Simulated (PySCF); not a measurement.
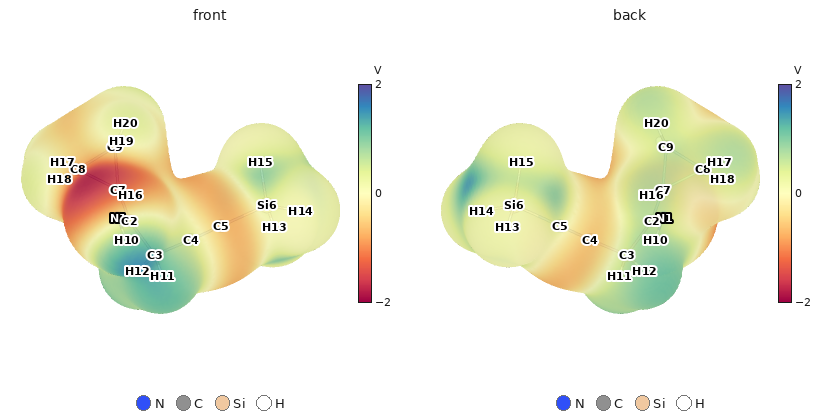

C₇H₁₁NSi (SMILES [H]/N=C(\CC#C[SiH3])C1CC1). The electrostatic potential painted on the density surface at 0.002 e/bohr³, seen from the front and from behind; red is negative and blue positive.

Geometry: GFN2-xTB.

The calculation used PySCF 2.14.0, PBE0/pcSseg-1, SCF density, gas phase, non-relativistic.

```xyz
20

N    -1.0342   -2.2995    0.3647
C    -0.6607   -1.2606   -0.2417
C     0.4958   -1.1852   -1.2290
C     1.4509   -0.1776   -0.8165
C     2.2278    0.6619   -0.4360
Si    3.4192    1.9507    0.1280
C    -1.3746    0.0095   -0.0227
C    -2.8649   -0.0269    0.2195
C    -1.9492    0.2901    1.3453
H    -0.4969   -3.1407    0.1704
H     0.9941   -2.1575   -1.3039
H     0.0933   -0.9220   -2.2134
H     3.8469    2.7217   -1.0432
H     4.5659    1.2856    0.7514
H     2.7349    2.8168    1.0920
H    -0.9749    0.8520   -0.5727
H    -3.4640    0.7620   -0.2096
H    -3.3249   -1.0025    0.2106
H    -1.7934   -0.4712    2.0927
H    -1.8963    1.3041    1.7112
```

**Describe the electrostatic potential map.**

The most negative region (about −1.8 V, or −42 kcal/mol for a unit charge) lies over N1, the most positive (about +1.5 V, or +35 kcal/mol for a unit charge) over Si6 and H10. N1 is a likely acceptor of a hydrogen bond.

**What dipole moment does the calculation give?**

Its dipole moment is 1.44 D.

Run time: the PBE0/pcSseg-1 NMR shielding run behind this (20 atoms in its input) took 50 s of wall time on one thread of Arm Neoverse V2, with a peak memory of 0.97 GiB. The host was shared, so the time is rough.
